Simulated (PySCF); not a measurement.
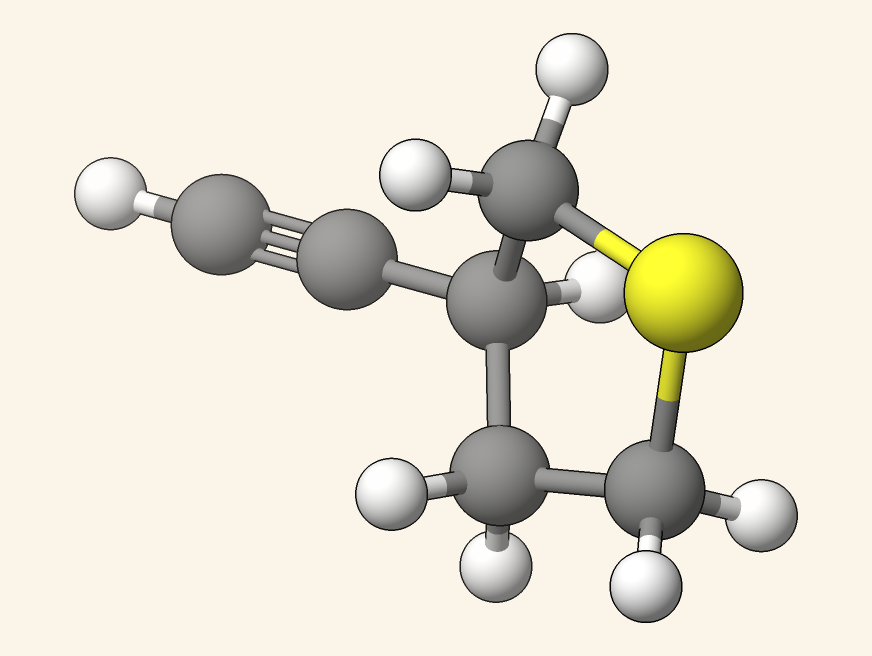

The picture shows a molecular structure as a ball-and-stick model. Double and triple bonds are drawn as two and three sticks. Colours: carbon grey, sulfur yellow, hydrogen white.

Which formula does it have?

Answer. C₆H₈S, 15 atoms: 6 carbon, 8 hydrogen and 1 sulfur.

Write the SMILES.

Answer. C#C[C@@H]1CCSC1

Give the symmetry (Schoenflies symbol).

Answer. C1.

More results for the same structure follow; atom numbers are the same in all pictures, views and colours differ. The geometry was computed by an optimisation with PBE0-D3(BJ)/def2-SVP. No frequency run is at hand to confirm it as a minimum.

### Geometry

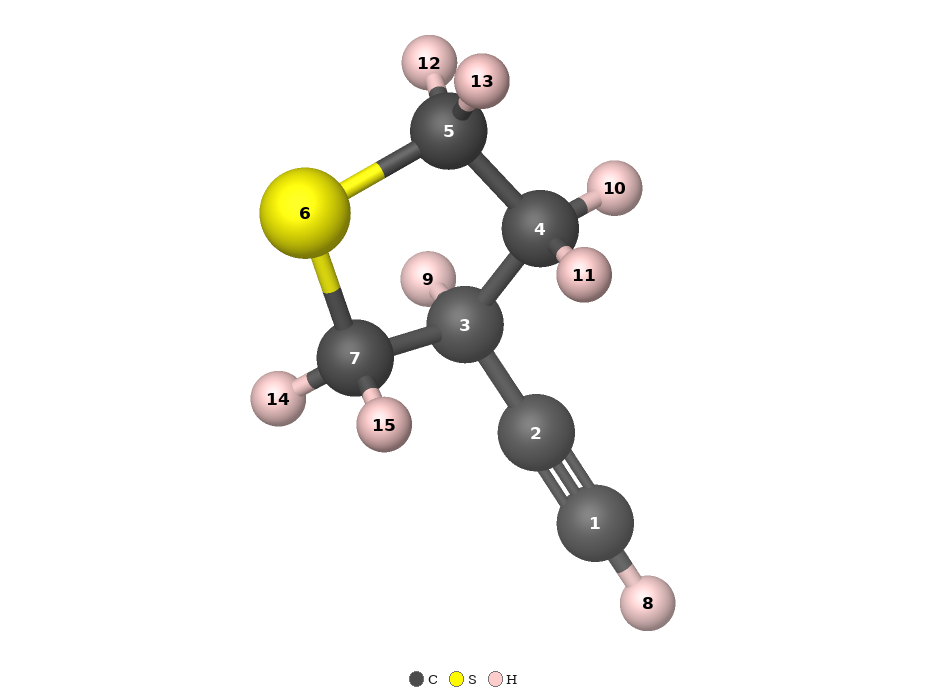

No frequency run is at hand to confirm it as a minimum.

How are the neighbours of atom 1 arranged?

Answer. C1 has 2 neighbours (C2 at 1.21, H8 at 1.07 Å); the arrangement is linear.

What is the geometry at C5?

Answer. C5 has 4 neighbours (C4 at 1.52, S6 at 1.83, H12 at 1.10, H13 at 1.10 Å); the arrangement is tetrahedral.

How are the neighbours of atom 7 arranged?

Answer. C7 has 4 neighbours (C3 at 1.53, S6 at 1.82, H14 at 1.10, H15 at 1.10 Å); the arrangement is tetrahedral.

What is the geometry at C2?

Answer. C2 has 2 neighbours (C1 at 1.21, C3 at 1.46 Å); the arrangement is linear.

What is the dihedral angle C7–C3–C4–C5?

Answer. 50° in size, that is gauche.

### Quadrupole coupling

No frequency run is at hand to confirm it as a minimum. Electric field gradients from the ground-state density, PBE0/pcSseg-1 (PySCF 2.14.0), non-relativistic apart from any core potentials.

Give the largest field-gradient component, the quadrupole coupling constant and the asymmetry for 33S at S6 (Q = −67.81 mb).

| atom | V_zz (a.u.) | e²qQ/h (MHz) | η |
| --- | --- | --- | --- |
| S6 | −3.138 | 50.0 | 0.64 |

### Electronic properties

No frequency run is at hand to confirm it as a minimum. Method: PBE0/pcSseg-1, gas phase (PySCF 2.14.0).

Give the LUMO energy (Kohn–Sham orbital) at this level.

Answer. 0.54 eV.

Estimate the HOMO energy (Kohn–Sham orbital).

Answer. −6.38 eV.

Estimate the dipole moment.

Answer. 1.59 D.

### NMR shielding

The questions are on isotropic NMR shieldings of the H atoms. No frequency run is at hand to confirm it as a minimum. Method: GIAO PBE0/pcSseg-1 NMR shielding, non-relativistic, gas phase (PySCF 2.14.0).

Which H atom is the most shielded (lowest chemical shift)?

Answer. H11 (29.78 ppm).

Which H atom is the least shielded (highest chemical shift)?

Answer. H14 (28.46 ppm).

How wide is the range of H shifts?

Answer. 1.32 ppm.

List the isotropic NMR shieldings of the H atoms.

| atom | σ (ppm) |
| --- | --- |
| H8 | 29.28 |
| H9 | 28.89 |
| H10 | 29.23 |
| H11 | 29.78 |
| H12 | 28.56 |
| H13 | 28.61 |
| H14 | 28.46 |
| H15 | 28.69 |

Wall time of the runs with 15 atoms in the input: PBE0/pcSseg-1 NMR shielding, 19 s; PBE0-D3(BJ)/def2-SVP geometry optimisation, 33 s. They ran on one thread (processor not recorded). This isn't a like-for-like benchmark.
